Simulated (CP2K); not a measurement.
# Hexafluorobenzene: bond lengths and angles

Hexafluorobenzene (C₆F₆), its geometry optimised with PBE in CP2K.

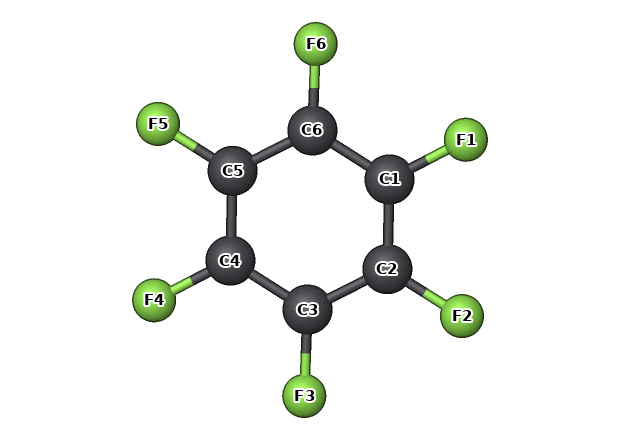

All atoms lie in one plane, to within 0.01 Å. Among the bonds the shortest is a C–F bond with 1.341 Å, the longest a C–C bond with 1.396 Å. The six bonds of the carbon ring measure 1.394–1.396 Å, between a single bond (about 1.54 Å) and a double bond (about 1.34 Å), as usual in a benzene ring.

| bond | length (Å) |
| --- | --- |
| F1–C1 | 1.344 |
| C1–C2 | 1.394 |
| C1–C6 | 1.395 |
| C2–F2 | 1.346 |
| C2–C3 | 1.396 |
| C3–F3 | 1.341 |
| C3–C4 | 1.395 |
| C4–F4 | 1.344 |
| C4–C5 | 1.394 |
| C5–F5 | 1.346 |
| C5–C6 | 1.396 |
| C6–F6 | 1.341 |

| angle | degrees |
| --- | --- |
| F1–C1–C2 | 120.1 |
| F1–C1–C6 | 119.7 |
| C2–C1–C6 | 120.2 |
| C1–C2–F2 | 120.1 |
| C1–C2–C3 | 119.4 |
| F2–C2–C3 | 120.5 |
| C2–C3–F3 | 120.1 |
| C2–C3–C4 | 120.4 |
| F3–C3–C4 | 119.5 |
| C3–C4–F4 | 119.7 |
| C3–C4–C5 | 120.2 |
| F4–C4–C5 | 120.1 |
| C4–C5–F5 | 120.1 |
| C4–C5–C6 | 119.4 |
| F5–C5–C6 | 120.5 |
| C1–C6–C5 | 120.4 |
| C1–C6–F6 | 119.5 |
| C5–C6–F6 | 120.1 |

Measured cost: 7.2 min on 4 threads of Arm Neoverse V1, shared host (CP2K, relaxation, PBE, C6F6, 12 atoms, basis TZV2P-MOLOPT).
